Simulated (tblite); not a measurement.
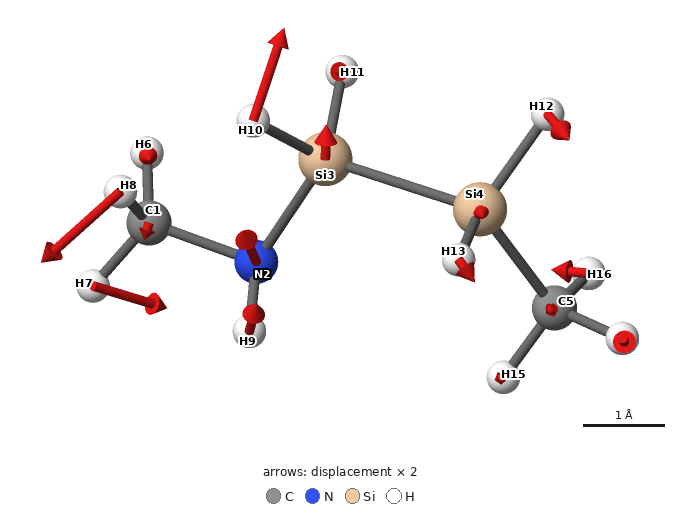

A relaxation of C₂H₁₁NSi₂. The starting structure is drawn; red arrows show the displacements, magnified 2 times. The two geometries are superimposed by the best rigid fit.

The picture is a ball-and-stick view, seen at a tilt.

Computed with tblite 0.8.0, GFN2-xTB geometry optimisation, gas phase. 

**What happened in the run?**

The largest move after the best rigid fit is that of an H atom, 0.72 Å. By element the largest moves are H 0.72 Å, N 0.43 Å, Si 0.23 Å, C 0.11 Å. Some distances before and after: Si–Si 2.202 → 2.302 Å, N–Si 1.780 → 1.722 Å, H–N 1.055 → 1.009 Å, C–Si 1.871 → 1.902 Å. Bond angles that change, for instance: C–N–Si 106.9° → 122.9°, Si–N–H 110.4° → 118.5°, N–C–H 105.1° → 112.6°. After 75 geometry steps the energy has fallen by 13.4 kcal/mol.

Run time: the GFN2-xTB geometry optimisation behind this (16 atoms in its input) took 1.3 s of wall time on one thread of AMD EPYC, with a peak memory of 0.18 GiB. The host was shared with other jobs, which can slow a run.
